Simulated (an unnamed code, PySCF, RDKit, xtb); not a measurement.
# Solving CH3OSbSi, step by step, part 2 of 3

Only the formula CH3OSbSi is given. Aim: find the structure of lowest free energy at 298.15 K, then its properties.

xtb, the unnamed code and PySCF; isolated molecules. Earlier steps stand in the parts before.

### Step 7. The relaxed candidates

```
  label     spin  r2SCAN-D4/def2-SVP (kcal/mol)  PBE0-D3(BJ)/def2-SVP, relaxed (kcal/mol)  time                           note
c334art  triplet                           11.7                                       0.0  79 s                               
  c622a  singlet                            0.0                                       8.3  26 s                               
  c073a  singlet                           11.7                                      11.7  33 s                               
 c334ar  singlet                            1.8                                      13.4  18 s  rearranged to C[Si]1=[Sb][O]1
  c724a  singlet                            3.5                                      14.1  31 s                               
 c273ar  singlet                            5.7                                      16.9  26 s
```

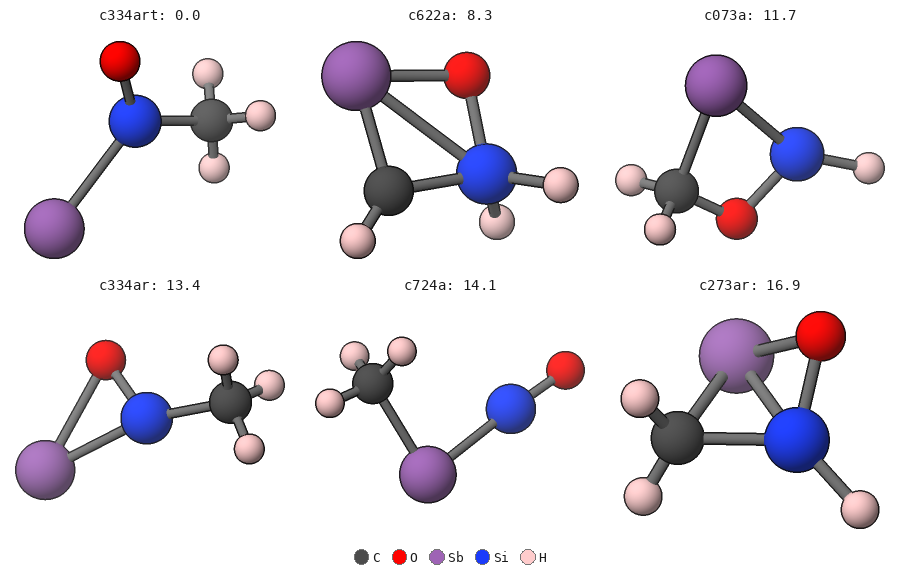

The relaxed structures, with energies at PBE0-D3(BJ)/def2-SVP in kcal/mol.

### Step 8. Are they minima? Harmonic frequencies

The lowest few in one piece go on as finalists (c334ar, c724a, c273ar drop out). Harmonic vibrations at PBE0-D3(BJ)/def2-SVP test each finalist and give the zero-point energy and the thermal terms. The first, c334art:

The input, input.yaml:

```yaml
crystal:
  periodic: [false, false, false]
  atoms:
    - {symbol: C, position_ang: [1.168134, -1.377256, -1.472605]}
    - {symbol: O, position_ang: [1.416365, -0.833270, 1.471833]}
    - {symbol: Sb, position_ang: [-2.040895, -0.845086, 0.474374]}
    - {symbol: Si, position_ang: [0.507001, -1.019256, 0.241103]}
    - {symbol: H, position_ang: [0.370168, -1.488046, -2.220763]}
    - {symbol: H, position_ang: [1.840291, -0.558286, -1.776141]}
    - {symbol: H, position_ang: [1.768639, -2.300779, -1.440532]}
basis:
  gaussian:
    orbitals: def2-SVP
phonons: {}
hamiltonian:
  xc: {name: PBE0}
  dispersion: d3bj
magnetization:
  spin_polarized: true
  initial_magnetization: 2
scf:
  lower_state_search: off
```

The run is started by

```console
$ dft run input.yaml --threads 1 --pin off --max-ram 2610MiB --events-out events.jsonl --progress --plain --runs-dir runs
```

The log of the run, cut to the lines that bear on the results:

```text
Warning: RAYON_NUM_THREADS=1 ignored (pool sized by the plan → 1); use --threads N
Functional definition: PBE0
  name "PBE0"
[...]
1006 factors; integrals over basis functions are off by at most 3.3e-4 eV
[...]
mean field -17536.34381639 eV, -644.4487486914 hartree, gradient 6.1e-6 eV, S^2 2.008280; 0 other end points of the search recorded, 0 dependent functions left out
[...]
reference -17536.34384169 eV, -644.4487496213 hartree; 28, 26 occupied and 59, 61 virtual orbitals, 1006 factors
[...]
WARN: phonons: modes at or below zero, which the zero-point energy, F, S and C_V leave out: 1, the lowest at -83.79 cm⁻¹. A minimum has none, and a first-order saddle one
[...]
Atom 4 at     0.370168    -1.488046    -2.220763 Å, force    -0.000166     0.000217     0.000499 eV/Å
Atom 5 at     1.840291    -0.558286    -1.776141 Å, force    -0.000405     0.000187    -0.000513 eV/Å
Atom 6 at     1.768639    -2.300779    -1.440532 Å, force    -0.000136     0.000549     0.000490 eV/Å
Dipole moment:    -0.416610    -0.113052    -0.712918 e Å
Vibrations: -83.79 126.44 192.93 214.83 334.26 690.34 691.26 779.90 1192.87 1243.19 1407.24 1413.49 3054.96 3160.87 3180.93 cm⁻¹, zero-point energy 1.096238 eV
Checks for a lower state left out: stability, starts, cluster_reference, orbital_swaps, neighbouring_geometries, increment
```

Run time: 2.9 min. Hardware: 1 thread of Arm Neoverse V1, shared host.

### Step 9. c334art is a saddle point: moving off it

The lowest mode of c334art is imaginary, 84i cm⁻¹. The structure is pushed 0.25 Å along it and relaxed again.

The input, input.yaml:

```yaml
crystal:
  periodic: [false, false, false]
  atoms:
    - symbol: C
      position_ang: [1.174181, -1.373519, -1.473454]
    - symbol: O
      position_ang: [1.417251, -0.826239, 1.480096]
    - symbol: Sb
      position_ang: [-2.037358, -0.841225, 0.479785]
    - symbol: Si
      position_ang: [0.509537, -1.011384, 0.248931]
    - symbol: H
      position_ang: [0.380792, -1.278361, -2.254128]
    - symbol: H
      position_ang: [2.037833, -0.689597, -1.682515]
    - symbol: H
      position_ang: [1.554279, -2.435251, -1.476193]
basis:
  gaussian:
    orbitals: def2-SVP
magnetization:
  spin_polarized: true
  initial_magnetization: 2
hamiltonian:
  xc: pbe0
  dispersion: d3bj
relax:
  f_tol: 0.003
```

The run is started by

```console
$ dft run input.yaml --threads 1 --pin off --max-ram 2610MiB --events-out events.jsonl --progress --plain --runs-dir runs
```

The log of the run, cut to the lines that bear on the results:

```text
Warning: RAYON_NUM_THREADS=1 ignored (pool sized by the plan → 1); use --threads N
[...]
[... 2 set-up lines as earlier in the session ...]
[...]
1006 factors; integrals over basis functions are off by at most 3.9e-4 eV
[...]
mean field -17536.32070253 eV, -644.4478992728 hartree, gradient 1.9e-5 eV, S^2 2.008244; 0 other end points of the search recorded, 0 dependent functions left out
[...]
Atom 2 at    -1.990063    -1.324447     0.576710 Å, force     0.000216     0.000037    -0.000045 eV/Å
Atom 3 at     0.522627    -0.933453     0.231966 Å, force     0.000244     0.000280     0.000381 eV/Å
Atom 4 at     0.665149    -0.808734    -2.235970 Å, force     0.001082    -0.000263     0.001156 eV/Å
Atom 5 at     2.264570    -1.185268    -1.504912 Å, force    -0.001348    -0.000020    -0.000104 eV/Å
Atom 6 at     1.001319    -2.455805    -1.659904 Å, force     0.000717     0.002177     0.000604 eV/Å
Dipole moment:    -0.408495    -0.317040    -0.669308 e Å
```

Wall time 2.8 min (1 thread of Arm Neoverse V1, shared host).

The energy changes by -0.40 kcal/mol.

### Step 10. Thermal terms of the finalists

At 298.15 K and 1 atm, ideal gas, rigid rotor and harmonic oscillator:

```
  label                 SMILES     spin  point group  lowest mode (cm⁻¹)  zero-point (kcal/mol)  G − E (kcal/mol)
c334art   [CH3][Si]([O])[Sb] ‡  triplet           Cs                  80                   25.4               4.5
  c622a  [CH]1[SiH2][O][Sb]1 ‡  singlet           Cs                 196                   22.5               4.0
  c073a     [CH2]1O[SiH]=[Sb]1  singlet           Cs                 245                   25.1               6.4
```

‡ marks the bonded skeleton alone, with all bonds drawn single: no Lewis structure was assigned that passes a check against the bond lengths.

### Step 11. Last filter: a higher level

Each finalist gets a single point at CCSD(T)/def2-SVP + MP2/def2-TZVPP - MP2/def2-SVP.

c334art, CCSD(T)/def2-SVP:

The input, input.yaml:

```yaml
basis:
  gaussian:
    orbitals: def2-SVP
crystal:
  periodic: [false, false, false]
  atoms:
    - symbol: C
      position_ang: [1.184628, -1.388419, -1.455855]
    - symbol: O
      position_ang: [1.388285, -0.359450, 1.370488]
    - symbol: Sb
      position_ang: [-1.990063, -1.324447, 0.576710]
    - symbol: Si
      position_ang: [0.522627, -0.933453, 0.231966]
    - symbol: H
      position_ang: [0.665149, -0.808734, -2.235970]
    - symbol: H
      position_ang: [2.264570, -1.185268, -1.504912]
    - symbol: H
      position_ang: [1.001319, -2.455805, -1.659904]
magnetization:
  spin_polarized: true
  initial_magnetization: 2
correlation:
  method: ccsd_t
  frozen_orbitals: {C: 1, O: 1, Si: 5, Sb: 4, H: 0}
scf:
  omitted_lower_state_checks: [cluster_reference]
```

The run is started by

```console
$ dft run input.yaml --threads 1 --pin off --max-ram 2610MiB --events-out events.jsonl --progress --plain --runs-dir runs
```

The log of the run, cut to the lines that bear on the results:

```text
Warning: RAYON_NUM_THREADS=1 ignored (pool sized by the plan → 1); use --threads N
Functional definition: HF
  name "HF"
[...]
930 factors; integrals over basis functions are off by at most 1.2e-3 eV
[...]
mean field -17483.27208100 eV, -642.4983983895 hartree, gradient 2.0e-6 eV, S^2 2.027904; 5 other end points of the search recorded, 0 dependent functions left out
11 core orbitals not correlated: weight in the atoms' cores, before any rotation towards them, 1.000 or more for the frozen orbitals, at most 0.000 for the correlated occupied ones
reference -17483.27208100 eV, -642.4983983895 hartree; 17, 15 occupied and 59, 61 virtual orbitals, 930 factors
second order -13.60063252 eV of doubles, -0.00000000 eV of singles
cycle   1  -13.84430237 eV  change   -2.4e-1 eV  update   1.4e-1
[...]
cycle  13  -14.47196352 eV  change    1.3e-5 eV  update   2.3e-5
perturbative correction -0.50519628 eV, -0.0185656209 hartree
Total energy: -17498.24924081 eV, -643.0487988603 hartree
Checks for a lower state left out: cluster_reference
```

Wall time 44 s (1 thread of Arm Neoverse V1, shared host); peak memory 0.62 GiB.

### Step 12. c334art at MP2/def2-TZVPP

input.yaml, as its differences from that of step 11:

```diff
@@ -1,4 +1 @@
-basis:
-  gaussian:
-    orbitals: def2-SVP
 crystal:
@@ -20,2 +17,8 @@
       position_ang: [1.001319, -2.455805, -1.659904]
+basis:
+  gaussian:
+    orbitals: def2-TZVPP
+correlation:
+  method: mp2
+  frozen_orbitals: {C: 1, O: 1, Si: 5, Sb: 4, H: 0}
 magnetization:
@@ -23,6 +26 @@
   initial_magnetization: 2
-correlation:
-  method: ccsd_t
-  frozen_orbitals: {C: 1, O: 1, Si: 5, Sb: 4, H: 0}
-scf:
-  omitted_lower_state_checks: [cluster_reference]
```

The run is started by

```console
$ dft run input.yaml --threads 1 --pin off --max-ram 2610MiB --events-out events.jsonl --progress --plain --runs-dir runs
```

The log of the run, cut to the lines that bear on the results:

```text
Warning: RAYON_NUM_THREADS=1 ignored (pool sized by the plan → 1); use --threads N
[... 2 set-up lines as earlier in the session ...]
[...]
1326 factors; integrals over basis functions are off by at most 1.1e-3 eV
[...]
mean field -17490.34232864 eV, -642.7582251979 hartree, gradient 1.6e-6 eV, S^2 2.023557; 5 other end points of the search recorded, 0 dependent functions left out
11 core orbitals not correlated: weight in the atoms' cores, before any rotation towards them, 1.000 or more for the frozen orbitals, at most 0.000 for the correlated occupied ones
reference -17490.34232864 eV, -642.7582251979 hartree; 17, 15 occupied and 168, 170 virtual orbitals, 1326 factors
second order -22.52379096 eV of doubles, -0.00000000 eV of singles
Total energy: -17512.86611960 eV, -643.5859592484 hartree
```

It took 35 s on 1 thread of Arm Neoverse V1, shared host.

### Step 13. c622a at CCSD(T)/def2-SVP

The input, input.yaml:

```yaml
crystal:
  periodic: [false, false, false]
  atoms:
    - {symbol: C, position_ang: [1.126702, -0.481346, -1.507067]}
    - {symbol: O, position_ang: [0.665265, -2.877710, -0.622500]}
    - {symbol: Sb, position_ang: [1.479134, -2.235397, -2.381882]}
    - {symbol: Si, position_ang: [0.421942, -1.326610, 0.000377]}
    - {symbol: H, position_ang: [1.305951, 0.542362, -1.845525]}
    - {symbol: H, position_ang: [-1.021732, -1.041581, 0.265422]}
    - {symbol: H, position_ang: [1.184683, -1.097176, 1.265788]}
basis:
  gaussian:
    orbitals: def2-SVP
correlation:
  method: ccsd_t
  frozen_orbitals: {C: 1, O: 1, Si: 5, Sb: 4, H: 0}
```

The run is started by

```console
$ dft run input.yaml --threads 1 --pin off --max-ram 2610MiB --events-out events.jsonl --progress --plain --runs-dir runs
```

The log of the run, cut to the lines that bear on the results:

```text
Warning: RAYON_NUM_THREADS=1 ignored (pool sized by the plan → 1); use --threads N
[... 2 set-up lines as earlier in the session ...]
[...]
927 factors; integrals over basis functions are off by at most 1.2e-3 eV
[...]
mean field -17482.09288990 eV, -642.4550639158 hartree, gradient 1.5e-6 eV, S^2 0.000000; 0 other end points of the search recorded, 0 dependent functions left out; unrestricted orbitals would lower it
11 core orbitals not correlated: weight in the atoms' cores, before any rotation towards them, 1.000 or more for the frozen orbitals, at most 0.000 for the correlated occupied ones
reference -17482.09288990 eV, -642.4550639158 hartree; 16, 16 occupied and 60, 60 virtual orbitals, 927 factors
second order -14.50820303 eV of doubles, -0.00000000 eV of singles
cycle   1  -14.54273050 eV  change   -3.5e-2 eV  update   1.3e-1
[...]
cycle  11  -15.24070641 eV  change    1.1e-5 eV  update   1.9e-5
perturbative correction -0.62530368 eV, -0.0229794864 hartree
Total energy: -17497.95889999 eV, -643.0381290322 hartree
```

It took 6 s on 1 thread of Arm Neoverse V1, shared host.

For c622a, c073a the log finds that unrestricted Hartree-Fock orbitals lie lower, a sign to watch the closed-shell reference there.

### Step 14. Free energies and the winner

Energies in kcal/mol from c622a; G adds the thermal terms to the CCSD(T)/def2-SVP + MP2/def2-TZVPP - MP2/def2-SVP energy. The columns left of the relaxed level are at the tight-binding geometries, except for labels with r, relaxed at the screening level.

```
  label                 SMILES     spin  r2SCAN-D4/def2-SVP  PBE0-D3(BJ)/def2-SVP  HF/def2-SVP  MP2/def2-SVP  CCSD(T)/def2-SVP + MP2/def2-TZVPP - MP2/def2-SVP     G  share at equilibrium     T1
  c622a  [CH]1[SiH2][O][Sb]1 ‡  singlet                 0.0                   0.0          0.0           0.0                                               0.0   0.0                98.2 %  0.015
c334art   [CH3][Si]([O])[Sb] ‡  triplet                11.7                  -8.7        -27.2          -6.3                                               1.9   2.4                 1.8 %  0.018
  c073a     [CH2]1O[SiH]=[Sb]1  singlet                11.7                   3.4          9.2          13.2                                              15.1  17.5               < 0.1 %  0.019
```

‡ marks the bonded skeleton alone, with all bonds drawn single: no Lewis structure was assigned that passes a check against the bond lengths.

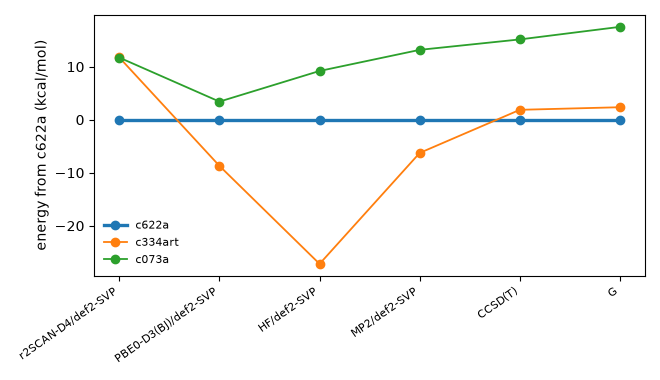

The finalists at each level, measured from c622a.

Lowest found: c622a, `[CH]1[SiH2][O][Sb]1` ‡, a singlet of point group Cs. Bond lengths: C1–Sb3 1.992 Å, O2–Sb3 2.042 Å, C1–Si4 1.866 Å, O2–Si4 1.689 Å, C1–H5 1.093 Å, Si4–H6 1.495 Å, Si4–H7 1.495 Å. Some angles: C1–Sb3–O2 80.1°, Sb3–C1–Si4 91.3°, Sb3–O2–Si4 94.9°, C1–Si4–O2 93.6°, Sb3–C1–H5 131.3°, Si4–C1–H5 137.4°, C1–Si4–H6 114.9°, C1–Si4–H7 114.9°, O2–Si4–H6 112.3°, O2–Si4–H7 112.3°.

```xyz
7

C     1.1267   -0.4813   -1.5071
O     0.6653   -2.8777   -0.6225
Sb    1.4791   -2.2354   -2.3819
Si    0.4219   -1.3266    0.0004
H     1.3060    0.5424   -1.8455
H    -1.0217   -1.0416    0.2654
H     1.1847   -1.0972    1.2658
```

‡ marks the bonded skeleton alone, with all bonds drawn single: no Lewis structure was assigned that passes a check against the bond lengths.

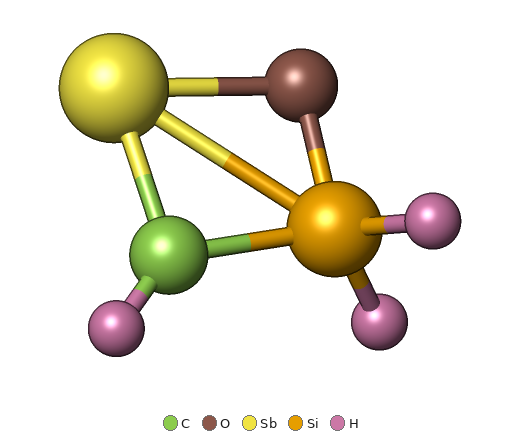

The lowest structure found, seen from a chosen angle (carbon green, oxygen brown, antimony yellow, silicon amber, hydrogen pink).

### Step 15. Density, orbitals and dipole (PBE0/def2-TZVPD)

input.yaml, as its differences from that of step 13:

```diff
@@ -11,6 +11,4 @@
 basis:
-  gaussian:
-    orbitals: def2-SVP
-correlation:
-  method: ccsd_t
-  frozen_orbitals: {C: 1, O: 1, Si: 5, Sb: 4, H: 0}
+  gaussian: {orbitals: def2-TZVPD}
+hamiltonian: {xc: pbe0}
+output: {forces: true, orbitals: {seedname: orbitals}}
```

The run is started by

```console
$ dft run input.yaml --threads 1 --pin off --max-ram 2610MiB --events-out events.jsonl --progress --plain --runs-dir runs
```

The log of the run, cut to the lines that bear on the results:

```text
Warning: RAYON_NUM_THREADS=1 ignored (pool sized by the plan → 1); use --threads N
[... 2 set-up lines as earlier in the session ...]
[...]
1290 factors; their error is unknown
[...]
mean field -17543.07508038 eV, -644.6961180806 hartree, gradient 3.3e-5 eV, S^2 0.000000; 0 other end points of the search recorded, 0 dependent functions left out
[...]
reference -17543.07511659 eV, -644.6961194113 hartree; 27, 27 occupied and 176, 176 virtual orbitals, 1290 factors
[...]
Atom 2 at     1.479134    -2.235397    -2.381882 Å, force    -0.350057     0.192549     0.782788 eV/Å
Atom 3 at     0.421942    -1.326610     0.000377 Å, force     0.192643    -0.350590    -0.444378 eV/Å
Atom 4 at     1.305951     0.542362    -1.845525 Å, force    -0.063774    -0.352632     0.121063 eV/Å
Atom 5 at    -1.021732    -1.041581     0.265422 Å, force     0.114783    -0.053375    -0.021658 eV/Å
Atom 6 at     1.184683    -1.097176     1.265788 Å, force    -0.061487    -0.048934    -0.101578 eV/Å
Dipole moment:     0.204151     0.177284    -0.440424 e Å
```

Wall time 14 s (1 thread of Arm Neoverse V1, shared host).

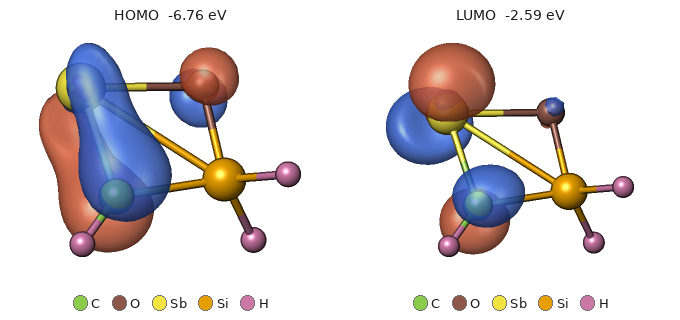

Frontier orbitals of this run, surfaces at ±0.2 Å^-3/2.

[end of part 2 of 3]
